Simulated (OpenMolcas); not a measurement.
## Multiconfigurational calculation for Pa⁴⁺ complex

Pa⁴⁺ with 8 ligands (Cl; square antiprism, 2.77 Å), neutralised by 8 outer point charges of +0.5 e, whose field is part of the energies. Computed at this level: state-averaged CASSCF, active space 1 electron in the shell 5f, basis ANO-RCC-VDZP on the metal and ANO-RCC-VDZP on the ligands, DKH2 scalar Hamiltonian, spin-orbit coupling by RASSI with atomic mean-field integrals (OpenMolcas).

## Input file
```
&GATEWAY
Coord
9

Pa 0.0 0.0 0.0
Cl 2.292317 0.949509 1.231510
Cl -0.949509 2.292317 1.231510
Cl -2.292317 -0.949509 1.231510
Cl 0.949509 -2.292317 1.231510
Cl 2.292317 -0.949509 -1.231510
Cl 0.949509 2.292317 -1.231510
Cl -2.292317 0.949509 -1.231510
Cl -0.949509 -2.292317 -1.231510
Basis=Pa.ANO-RCC-VDZP,Cl.ANO-RCC-VDZP
Group=NoSym
NoMove
AngMom=0.0 0.0 0.0
AMFI
RICD
XField
8 Angstrom 0
4.940481 2.046415 2.654193 0.500000
-2.046415 4.940481 2.654193 0.500000
-4.940481 -2.046415 2.654193 0.500000
2.046415 -4.940481 2.654193 0.500000
4.940481 -2.046415 -2.654193 0.500000
2.046415 4.940481 -2.654193 0.500000
-4.940481 2.046415 -2.654193 0.500000
-2.046415 -4.940481 -2.654193 0.500000
&SEWARD
&RASSCF
FileOrb=start.orb
Symmetry=1
Spin=2
nActEl=1 0 0
Inactive=115
Ras2=7
CIRoot=7 7 1
SDav=7
CIMx=300
Iter=150 100
PrWF=0.3
OrbListing=Nothing
MaxOrb=0
LevShft=1.0
>>> COPY $Project.JobIph JOB001
&RASSI
NrOfJobIphs=1 7
1 2 3 4 5 6 7
IphNames
JOB001
EJob
SpinOrbit
DIPRint=1.0
SOCoupling=1000.0
Subsets=2
Property=9
'ANGMOM' 1 'ANGMOM' 2 'ANGMOM' 3 'MLTPL  1' 1 'MLTPL  1' 2 'MLTPL  1' 3
'AMFI' 1 'AMFI' 2 'AMFI' 3
SOProperty=3
'ANGMOM' 1 'ANGMOM' 2 'ANGMOM' 3
```

The file start.orb holds starting orbitals from an earlier step. A driver script formed the levels outside the program, from RASSI's spin-orbit matrix and the active-space energies, averaged over the components of each term or state.

Hardware: 1 thread of Arm Neoverse V1, 24 GiB of memory available, shared host.

Launched with:
```bash
OMP_NUM_THREADS=1 MOLCAS_MEM=2457 MOLCAS_PROJECT=a pymolcas a.inp > a.log  # once for each step of the input, in one work folder
```

## The program's output (extracts)
```
--- SEWARD ---
Basis set label: PA.ANO-RCC...8S7P5D3F1G.

      Electronic valence basis set:
      ------------------
      Associated Effective Charge  91.000000 au
      Associated Actual Charge     91.000000 au
      Nuclear Model: Point charge

      Shell  nPrim  nBasis  Cartesian Spherical Contaminant
         s      27       8        X
         p      24       7        X
         d      18       5                 X
         f      14       3                 X
         g       6       1                 X
                  Relativistic Douglas-Kroll-Hess integrals:
                    - DKH order of Hamiltonian: 2
                    - DKH order of Properties : 0
                  Atomic mean-field integrals
--- RASSCF ---
Wave function specifications:
      -----------------------------

      Number of closed shell electrons         230
      Number of electrons in active shells       1
      Max number of holes in RAS1 space          0
      Max nr of electrons in RAS3 space          0
      Number of inactive orbitals              115
      Number of active orbitals                  7
      Number of secondary orbitals             106
      Spin quantum number                      0.5
      State symmetry                             1
Orbital specifications:
      -----------------------

      Symmetry species                           1
                                                 a
      Frozen orbitals                            0
      Inactive orbitals                        115
      Active orbitals                            7
      RAS1 orbitals                              0
      RAS2 orbitals                              7
      RAS3 orbitals                              0
      Secondary orbitals                       106
      Deleted orbitals                           0
      Number of basis functions                228
      Number of CSFs                             7
      Number of root(s) required                 7
      Iter CI   SX   CI       RASSCF       Energy    max ROT     max BLB   max BLB  Level Ln srch  Step   QN
          iter iter root      energy       change     param      element    value   shift minimum  type update
 Nr of preliminary CI iterations:   1
      Total energies have been shifted. Add               -30000.00 au
        1   1    9    0  -866.01652712    0.00E+00  -6.79E-02   41 145 1  1.82E-01*  0.90   0.00    SX    NO
        2   1    9    0  -866.58779189   -5.71E-01* -2.08E-02  102 135 1 -6.99E-02*  0.99   0.00    SX    NO
        3   1    9    0  -866.73108253   -1.43E-01* -1.23E-02  102 135 1 -4.18E-02*  1.02   0.00    SX    NO
        4   1    9    0  -866.77132124   -4.02E-02* -8.86E-03  102 135 1 -2.53E-02*  1.04   0.00    SX    NO
        5   1    9    0  -866.78562072   -1.43E-02* -1.15E-02  102 135 1 -1.59E-02*  1.04   2.50    LS   YES
        6   1    9    0  -866.79413669   -8.52E-03* -8.82E-03   42 146 1 -1.05E-02*  1.05   1.23    QN   YES
        7   1    8    0  -866.79582525   -1.69E-03* -5.65E-03   42 146 1 -4.70E-03*  1.05   1.67    LS   YES
        8   1    8    0  -866.79614707   -3.22E-04*  4.01E-03   43 156 1 -2.80E-03*  1.05   1.04    QN   YES
        9   1    8    0  -866.79643730   -2.90E-04*  2.58E-03   42 155 1 -1.85E-03*  1.05   1.65    LS   YES
       10   1    8    0  -866.79649083   -5.35E-05* -2.91E-03   41 145 1  1.61E-03*  1.05   1.01    QN   YES
       11   1    7    0  -866.79653589   -4.51E-05* -3.17E-03   41 145 1  8.54E-04*  1.05   2.11    LS   YES
       12   1    7    0  -866.79655304   -1.71E-05*  1.61E-03   43 156 1  6.95E-04*  1.05   1.01    QN   YES
       13   1    7    0  -866.79655973   -6.69E-06*  2.00E-03   73 184 1  3.43E-04*  1.05   2.25    LS   YES
       14   1    7    0  -866.79656268   -2.95E-06*  7.00E-04   25 117 1 -3.92E-04*  1.05   1.00    QN   YES
       15   1    6    0  -866.79656392   -1.24E-06*  5.62E-04   39 136 1  1.17E-04*  1.05   1.80    LS   YES
       16   1    6    0  -866.79656424   -3.20E-07* -4.01E-04   23 152 1  1.48E-04*  1.05   1.05    QN   YES
       17   1    6    0  -866.79656445   -2.06E-07* -5.26E-04   27 119 1  5.66E-05   1.05   2.31    LS   YES
       18   1    6    0  -866.79656452   -7.88E-08* -2.64E-05   18 156 1  1.10E-04*  1.05   0.85    QN   YES
       19   1    5    0  -866.79656457   -4.48E-08* -2.77E-05   19 148 1 -2.51E-05   1.05   2.05    LS   YES
       20   1    5    0  -866.79656458   -1.09E-08* -1.18E-04   18 156 1 -6.51E-05   1.05   0.79    QN   YES
       21   1    5    0  -866.79656459   -9.95E-09   8.19E-05   18 156 1 -1.54E-05   1.05   1.39    QN   YES
      Convergence after 21 iterations
       22   1    5    0  -866.79656459   -1.70E-09   8.19E-05   18 156 1  5.12E-06   1.05   1.39    QN   YES
      Natural orbitals and occupation numbers for root  1
      sym 1:  -0.000000   0.000000   1.000000  -0.000000   0.000000  -0.000000   0.000000
      Natural orbitals and occupation numbers for root  2
      sym 1:  -0.000000  -0.000000   0.000000   1.000000   0.000000  -0.000000   0.000000
      Natural orbitals and occupation numbers for root  3
      sym 1:  -0.000000  -0.000000  -0.000000   1.000000   0.000000   0.000000  -0.000000
::    RASSCF root number  1 Total energy: -30866.80101762
::    RASSCF root number  2 Total energy: -30866.80101762
::    RASSCF root number  3 Total energy: -30866.79818657
::    RASSCF root number  4 Total energy: -30866.79405741
::    RASSCF root number  5 Total energy: -30866.79405741
::    RASSCF root number  6 Total energy: -30866.79380776
::    RASSCF root number  7 Total energy: -30866.79380776
--- RASSI ---
SPIN-FREE ENERGIES:
  (Shifted by EMIN (a.u.) =     -30866.8010176157)

 SF State       Relative EMIN(au)   Rel lowest level(eV)    D:o, cm**(-1)

     1             0.0000000000        0.0000000000              0.0000
     2             0.0000000000        0.0000000000              0.0000
     3             0.0028310501        0.0770367966            621.3437
     4             0.0069602015        0.1893967301           1527.5876
     5             0.0069602015        0.1893967301           1527.5876
     6             0.0072098538        0.1961901164           1582.3800
     7             0.0072098587        0.1961902500           1582.3811
     Dipole printing threshold changed to   1.00000000E+00

++ Dipole transition strengths (spin-free states):
   -----------------------------------------------
     for osc. strength at least  1.00000000E+00

  ( Max oscillator strength is only    2.0639505488021666E-005 )
--
Eigenvalues of complex Hamiltonian:
   -----------------------------------
  (Shifted by EMIN (a.u.) =     -30866.8010176157)

 SO State       Relative EMIN(au)   Rel lowest level(eV)    D:o, cm**(-1)

     1            -0.0143693076        0.0000000000              0.0000
     2            -0.0143693076        0.0000000000              0.0000
     3            -0.0106738445        0.1005586729            811.0604
     4            -0.0106738445        0.1005586729            811.0604
     5            -0.0083910362        0.1626770520           1312.0789
     6            -0.0083910362        0.1626770520           1312.0789
     7             0.0133260871        0.7536300824           6078.4365
     8             0.0133260871        0.7536300824           6078.4365
     9             0.0141660113        0.7764855847           6262.7786
    10             0.0141660113        0.7764855847           6262.7786
    11             0.0185339046        0.8953420160           7221.4204
    12             0.0185339046        0.8953420160           7221.4204
    13             0.0185793507        0.8965786659           7231.3946
    14             0.0185793507        0.8965786659           7231.3946
Weights of the five most important spin-orbit-free states for each spin-orbit state.

 SO State  Total energy (au)           Spin-free states, spin, and weights
 -------------------------------------------------------------------------------------------------------
    1        -0.014369       3 0.5  0.3789    1 0.5  0.3105    2 0.5  0.3105    5 0.5  0.0000    6 0.5  0.0000
    2        -0.014369       3 0.5  0.3789    1 0.5  0.3105    2 0.5  0.3105    5 0.5  0.0000    6 0.5  0.0000
    3        -0.010674       6 0.5  0.2928    7 0.5  0.2928    2 0.5  0.2072    1 0.5  0.2072    4 0.5  0.0000
    4        -0.010674       6 0.5  0.2928    7 0.5  0.2928    2 0.5  0.2072    1 0.5  0.2072    4 0.5  0.0000
    5        -0.008391       5 0.5  0.4300    4 0.5  0.4300    7 0.5  0.0700    6 0.5  0.0700    1 0.5  0.0000
    6        -0.008391       5 0.5  0.4300    4 0.5  0.4300    7 0.5  0.0700    6 0.5  0.0700    1 0.5  0.0000
    7         0.013326       3 0.5  0.6211    1 0.5  0.1895    2 0.5  0.1895    5 0.5  0.0000    7 0.5  0.0000
    8         0.013326       3 0.5  0.6211    1 0.5  0.1895    2 0.5  0.1895    5 0.5  0.0000    7 0.5  0.0000
    9         0.014166       2 0.5  0.2928    1 0.5  0.2928    6 0.5  0.2072    7 0.5  0.2072    5 0.5  0.0000
   10         0.014166       2 0.5  0.2928    1 0.5  0.2928    6 0.5  0.2072    7 0.5  0.2072    5 0.5  0.0000
   11         0.018534       4 0.5  0.5000    5 0.5  0.5000    7 0.5  0.0000    6 0.5  0.0000    2 0.5  0.0000
   12         0.018534       4 0.5  0.5000    5 0.5  0.5000    7 0.5  0.0000    6 0.5  0.0000    2 0.5  0.0000
```

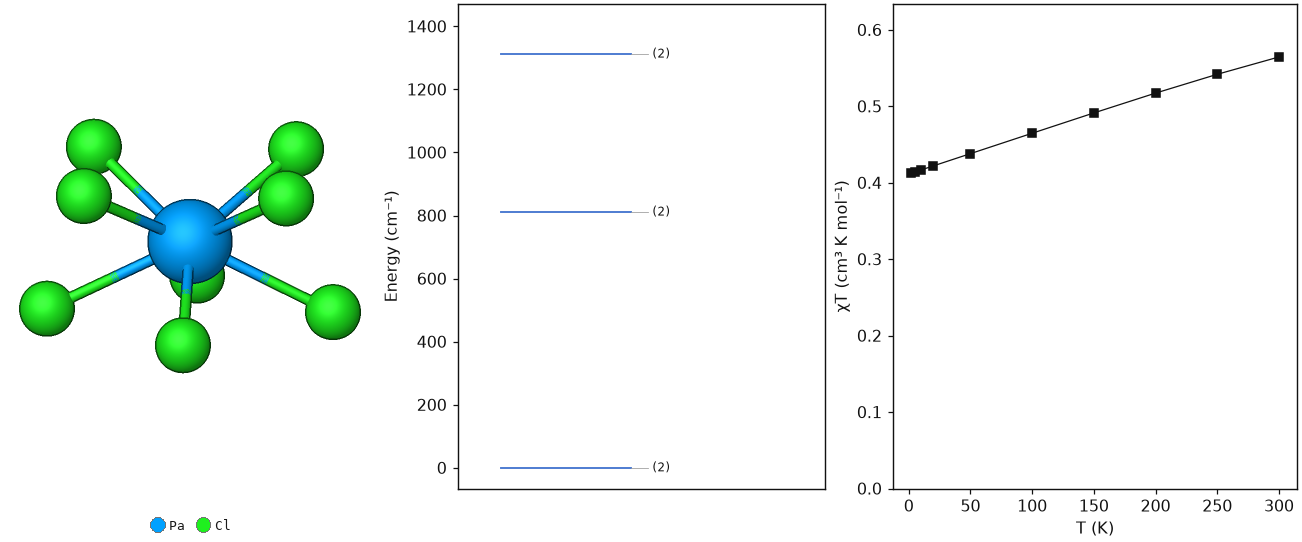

Fig. 1: Pa⁴⁺ (5f) with 8 ligands, Cl⁻, at 2.77 Å (arrangement: square antiprism, D4d), axial distortion 1.11, neutralised by outer point charges of +0.5 e, and its levels and susceptibility. Labels give the representation in O, Td, D4 or D3 as the site allows (double group for half-integer spin) where it could be assigned and, in brackets, the degeneracy; spin-free states, where drawn, share the zero of the spin-orbit levels. Powder susceptibility by Van Vleck's formula. The ground level is a Kramers doublet, 100 % from states of spin multiplicity 2, effective J = 2.57, with |mJ| = 1/2 the largest share (100 %). Its principal g values are 0.74, 2.51 and 2.51, easy-plane. The next level lies at 811 cm⁻¹. The lowest J multiplet spreads over 1,310 cm⁻¹. χT is 0.413 cm³ K mol⁻¹ at 2 K and 0.565 at 300 K, an effective moment of 2.13 μB. The active orbitals hold 96 to 99 % metal character (Löwdin), and the Mulliken charge of the metal is +1.98.

## Summary

| quantity | value |
| --- | --- |
| outcome | converged |
| energy of the lowest spin-free term | −30866.80102 hartree |
| energy of the lowest spin-orbit level | −30866.81539 hartree |
| largest spread among components of a term | 0.0 cm⁻¹ |
| wall time | 3.7 min |
| peak memory | 1.3 GiB |

## Remarks

To bear in mind: covalent bonds, ligand orbitals missing from the active space; distances are set from ionic radii, not optimised.
